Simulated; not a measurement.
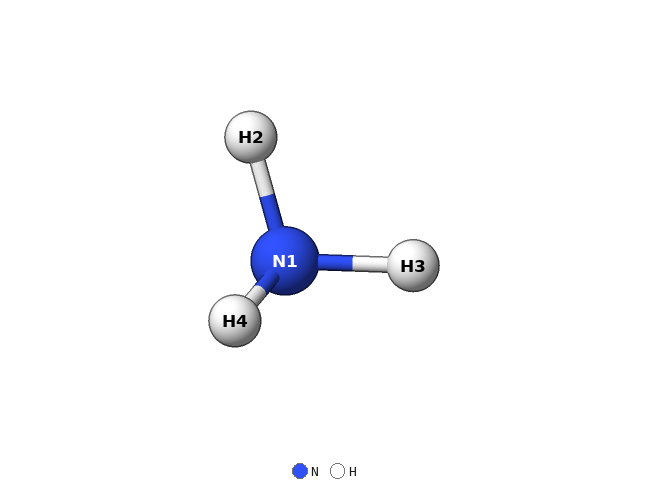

Sticks follow a distance rule. Harmonic vibrations computed with RKS PBE0-D4/def2-TZVP at a stationary point of the same level.

**How many imaginary frequencies does it have?**

A minimum: no imaginary frequency, and the lowest mode lies at 1029 cm⁻¹.

**List the wavenumbers.**

6 modes: 1029, 1669, 1669, 3503, 3632, 3632 cm⁻¹.

Time and hardware: the PBE0-D4/def2-TZVP vibrational analysis behind this (4 atoms in its input) took 2 s of wall time on 8 threads of Arm Neoverse V1. The host was shared, and the program was a development build.
